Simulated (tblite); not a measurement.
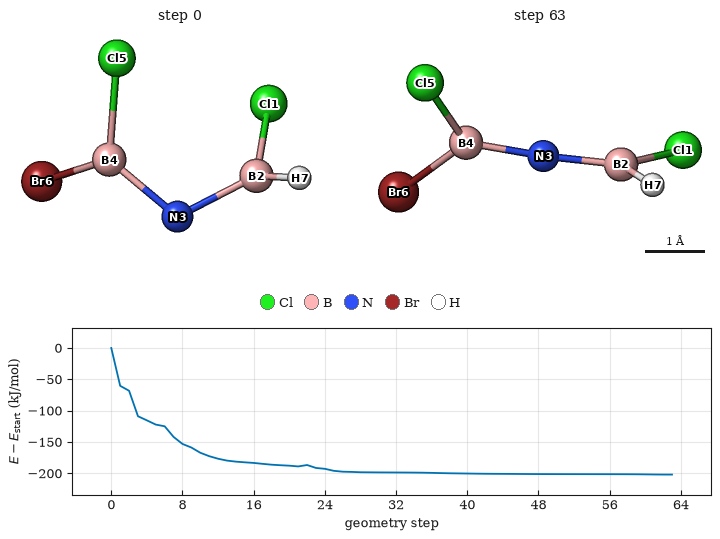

First and last geometry of a relaxation of B₂NHBrCl₂ (multiplicity 2), with the history of the run. The picture is a ball-and-stick view, seen at a tilt.

Method: GFN2-xTB geometry optimisation, gas phase in tblite. 

What do the curves and the structures tell?

Answer. It converged. The atom that moves furthest after the best rigid fit is Cl1 (1.23 Å). By element the largest moves are Cl 1.23 Å, N 1.10 Å, Br 0.32 Å, B 0.30 Å, H 0.20 Å. Among the contacts that change: B2–N3 1.534 → 1.336 Å, N3–B4 1.528 → 1.348 Å, Cl1–B2 1.857 → 1.722 Å, B4–Br6 2.014 → 1.923 Å. Among the angles between lasting bonds that change: B2–N3–B4 111.6° → 174.2°, Cl1–B2–N3 119.9° → 127.6°, Cl1–B2–H7 121.9° → 114.5°. The energy falls by 201.9 kJ/mol in 63 geometry steps.

Run time: the GFN2-xTB geometry optimisation behind this (7 atoms in its input) took 0.43 s of wall time on one thread of Arm Neoverse V1, with a peak memory of 0.18 GiB. The host was shared with other jobs.
